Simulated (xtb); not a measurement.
Geometry relaxation of GeBH$_{5}$O (part 1 of 2)

The run: geometry relaxation of GeBH$_{5}$O. Method and program: GFN-FF, ALPB solvent methanol (xtb 6.7.1).

The geometry comes from this level: GFN2-xTB.

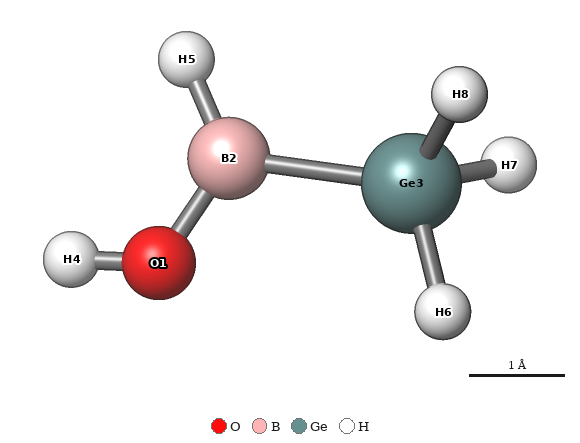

*The input geometry (ball-and-stick view, seen at a tilt; atoms are numbered from 1 in the order of the input). Sticks mark near contacts.*

Bond lengths as drawn: B–Ge 2.02 Å, B–H 1.18 Å, B–O 1.33 Å, Ge–H 1.49 to 1.50 Å and H–O 0.96 Å.

Input file (struc.tmol)
```
$coord
     -3.025281450175      0.635911738198     -1.359714638452  o
     -0.530238253309      0.591597660575     -1.574803265957  b
      1.317346978738     -0.601273058333      1.551200586660  ge
     -4.041840721656      1.165035053093     -2.764820498417  h
      0.495958621408      1.197708417788     -3.462356205539  h
     -0.286841528457     -0.974928604956      3.843343889525  h
      2.659865109456     -3.082011028436      1.292421491154  h
      3.411069038517      1.067959822071      2.474690846504  h
$end
```

Hardware: 1 thread of Intel Xeon (Sapphire Rapids), 64 GiB of memory available, shared host.

Launched with:
```bash
xtb struc.tmol -o --gff --alpb methanol | tee out.txt
```

The program's output
```
* xtb version 6.7.1
   ID    Z sym.   atoms
    1    8 o      1
    2    5 b      2
    3   32 ge     3
    4    1 h      4-8

           -------------------------------------------------
          |                Calculation Setup                |
           -------------------------------------------------

          program call               : xtb struc.tmol -o --gff --alpb methanol
          coordinate file            : struc.tmol
          omp threads                :                     1

          ==================== Thresholds ====================
          CN  :   150.00000
          rep :   500.00000
          disp:  2500.00000
          HB1 :   250.00000
          HB2 :   450.00000

          Pauling EN used:
          Z : 1  EN :  2.20
          Z : 5  EN :  2.04
          Z : 8  EN :  3.44
          Z :32  EN :  2.01
          electric field strengths (au): 0.000

           -------------------------------------------------
          |           Force Field Initialization            |
           -------------------------------------------------

          distances ...
          ----------------------------------------
          generating topology and atomic info file ...
          pair mat ...
          computing topology distances matrix with Floyd-Warshall algo ...
          making topology EEQ charges ...
          #fragments for EEQ constrain: 1
          ----------------------------------------
          generating topology and atomic info file ...
          pair mat ...
          computing topology distances matrix with Floyd-Warshall algo ...
          making topology EEQ charges ...
          #fragments for EEQ constrain: 1
          rings ...
          # BATM   22
          # H in HB   5

  atom   neighbors  erfCN metchar sp-hybrid imet pi  qest     coordinates
    1  o       2    1.92   0.00         3    0    1  -0.438   -3.025281    0.635912   -1.359715
    2  b       3    2.75   0.03         2    0    1   0.048   -0.530238    0.591598   -1.574803
    3  ge      4    3.46   0.02         3    0    0   0.149    1.317347   -0.601273    1.551201
    4  h       1    0.97   0.00         0    0    0   0.220   -4.041841    1.165035   -2.764820
    5  h       1    0.96   0.01         0    0    0   0.037    0.495959    1.197708   -3.462356
    6  h       1    0.97   0.01         0    0    0  -0.005   -0.286842   -0.974929    3.843344
    7  h       1    0.96   0.01         0    0    0  -0.005    2.659865   -3.082011    1.292421
    8  h       1    0.96   0.01         0    0    0  -0.005    3.411069    1.067960    2.474691

          #atoms :   8
          #bonds :   7
          #angl  :   10
          #tors  :   9
          #nmol  :   1
          #optfrag :   1
           -------------------------------------------------
          |                   G F N - F F                   |
          |          A general generic force-field          |
          |                  Version 1.0.3                  |
           -------------------------------------------------
      * Solvation model:               ALPB
        Solvent                        methanol
        Parameter file                 internal GFN-FF/ALPB
        Dielectric constant                3.2700E+01
        Reference state                gsolv [1 M gas/solution]
        Free energy shift                  3.4169E-03 Eh       2.1442E+00 kcal/mol
        Temperature                        2.9815E+02 K
        Density                            7.9200E-01 kg/L
        Solvent mass                       3.2040E+01 g/mol
        Interaction kernel             P16
        Born radius scaling (c1)           1.7339E+00
        Born radii integrator          GBOBC
        Born offset                        0.0000E+00 a0       0.0000E+00 AA
        H-bond correction              true
        Ion screening                  false
        Surface tension                    1.0000E-05 Eh       1.5569E+01 dyn/cm
        Grid points                               230 per atom
          Number of HB bonds (bound hydrogen)     0
          Number of HB bonds (unbound hydrogen)   0
          Number of XB bonds                      0

 E+G (total)                   0 d,  0 h,  0 min,  0.000 sec
 distance/D3 list               ...        0 min,  0.000 sec (  0.542%)
 non bonded repulsion           ...        0 min,  0.000 sec (  5.539%)
 dCN                            ...        0 min,  0.000 sec (  2.225%)
 EEQ energy and q               ...        0 min,  0.000 sec (  5.539%)
 D3                             ...        0 min,  0.000 sec (  6.120%)
 EEQ gradient                   ...        0 min,  0.000 sec (  6.700%)
 bonds                          ...        0 min,  0.000 sec (  4.344%)
 bend and torsion               ...        0 min,  0.000 sec (  6.488%)
 bonded ATM                     ...        0 min,  0.000 sec (  3.020%)
 HB/XB (incl list setup)        ...        0 min,  0.000 sec (  4.769%)
 GBSA                           ...        0 min,  0.000 sec ( 55.453%)

         :::::::::::::::::::::::::::::::::::::::::::::::::::::
         ::                     SUMMARY                     ::
         :::::::::::::::::::::::::::::::::::::::::::::::::::::
         :: total energy              -0.735109518409 Eh    ::
         :: total w/o Gsolv           -0.726580604234 Eh    ::
         :: total w/o Gsasa/hb        -0.727624247900 Eh    ::
         :: gradient norm              0.033117896094 Eh/a0 ::
         ::.................................................::
         :: bond energy               -0.710567237082 Eh    ::
         :: angle energy               0.012518159695 Eh    ::
         :: torsion energy             0.000169930553 Eh    ::
         :: repulsion energy           0.041556141206 Eh    ::
         :: electrostat energy        -0.067901471327 Eh    ::
         :: dispersion energy         -0.002373236972 Eh    ::
         :: HB energy                  0.000000000000 Eh    ::
         :: XB energy                  0.000000000000 Eh    ::
         :: bonded atm energy          0.000017109694 Eh    ::
         :: external energy            0.000000000000 Eh    ::
         :: -> Gsolv                  -0.008528914175 Eh    ::
         ::    -> Gborn               -0.001043643666 Eh    ::
         ::    -> Gsasa               -0.007777036596 Eh    ::
         ::    -> Ghb                 -0.003125161063 Eh    ::
         ::    -> Gshift               0.003416927151 Eh    ::
         :: add. restraining           0.000000000000 Eh    ::
         :: total charge               0.000000000000 e     ::
         :::::::::::::::::::::::::::::::::::::::::::::::::::::

      -----------------------------------------------------------
     |                   =====================                   |
     |                        A N C O P T                        |
     |                   =====================                   |
     |               Approximate Normal Coordinate               |
     |                Rational Function Optimizer                |
      -----------------------------------------------------------
      -----------------------------------------------------------
     |                   =====================                   |
     |                        A N C O P T                        |
     |                   =====================                   |
     |               Approximate Normal Coordinate               |
     |                Rational Function Optimizer                |
      -----------------------------------------------------------

          ...................................................
          :                      SETUP                      :
          :.................................................:
          :   optimization level            normal          :
          :   max. optcycles                   200          :
          :   ANC micro-cycles                  20          :
          :   degrees of freedom                18          :
          :.................................................:
          :   RF solver                   davidson          :
          :   write xtbopt.log                true          :
          :   linear?                        false          :
          :   energy convergence         0.5000000E-05 Eh   :
          :   grad. convergence          0.1000000E-02 Eh/α :
          :   maxmium RF displ.          1.0000000          :
          :   Hlow (freq-cutoff)         0.1000000E-01      :
          :   Hmax (freq-cutoff)         5.0000000          :
          :   S6 in model hess.         20.0000000          :
          ...................................................

generating ANC from exact Hessian ...
Using GFN-FF Lindh-Hessian
 Shifting diagonal of input Hessian by    9.8851977686385973E-003
 Lowest  eigenvalues of input Hessian
    0.000000    0.000000    0.000000    0.000000    0.000000    0.000000
    0.010000    0.014411    0.021124    0.034867    0.036053    0.040583
    0.040760    0.045845    0.064907    0.129005    0.175755    0.489530
 Highest eigenvalues
    0.553584    0.578639    0.617372    0.934550    1.661691    1.998010

........................................................................
.............................. CYCLE    1 ..............................
........................................................................
     iter. time                 ...        0 min,  0.000 sec
 * total energy  :    -0.7351095 Eh     change        0.0000000E+00 Eh
   gradient norm :     0.0331179 Eh/α   predicted     0.0000000E+00 (   0.00%)
   displ. norm   :     0.2584183 α      lambda       -0.3847849E-02
   maximum displ.:     0.2014354 α      in ANC's #5, #7, #3, ...

........................................................................
.............................. CYCLE    2 ..............................
........................................................................
     iter. time                 ...        0 min,  0.000 sec
 * total energy  :    -0.7380193 Eh     change       -0.2909778E-02 Eh
   gradient norm :     0.0135179 Eh/α   predicted    -0.2052400E-02 ( -29.47%)
   displ. norm   :     0.3052462 α      lambda       -0.2137443E-02
   maximum displ.:     0.2489633 α      in ANC's #5, #7, #3, ...

........................................................................
.............................. CYCLE    3 ..............................
........................................................................
     iter. time                 ...        0 min,  0.000 sec
 * total energy  :    -0.7391292 Eh     change       -0.1109948E-02 Eh
   gradient norm :     0.0099205 Eh/α   predicted    -0.1168303E-02 (   5.26%)
   displ. norm   :     0.0492157 α      lambda       -0.1923500E-03
   maximum displ.:     0.0360665 α      in ANC's #5, #9, #3, ...

........................................................................
.............................. CYCLE    4 ..............................
........................................................................
     iter. time                 ...        0 min,  0.000 sec
 * total energy  :    -0.7392822 Eh     change       -0.1529310E-03 Eh
   gradient norm :     0.0059044 Eh/α   predicted    -0.9640635E-04 ( -36.96%)
   displ. norm   :     0.0769659 α      lambda       -0.1778348E-03
   maximum displ.:     0.0544533 α      in ANC's #5, #9, #3, ...

........................................................................
.............................. CYCLE    5 ..............................
........................................................................
     iter. time                 ...        0 min,  0.000 sec
 * total energy  :    -0.7393777 Eh     change       -0.9553659E-04 Eh
   gradient norm :     0.0017565 Eh/α   predicted    -0.8944454E-04 (  -6.38%)
   displ. norm   :     0.0233162 α      lambda       -0.9395289E-05
   maximum displ.:     0.0138318 α      in ANC's #3, #5, #9, ...
```

The xtb run behind this (8 atoms in its input) needed 0.02 s on one thread of Intel Xeon Platinum 8488C (Sapphire Rapids). The machine was shared with other jobs.
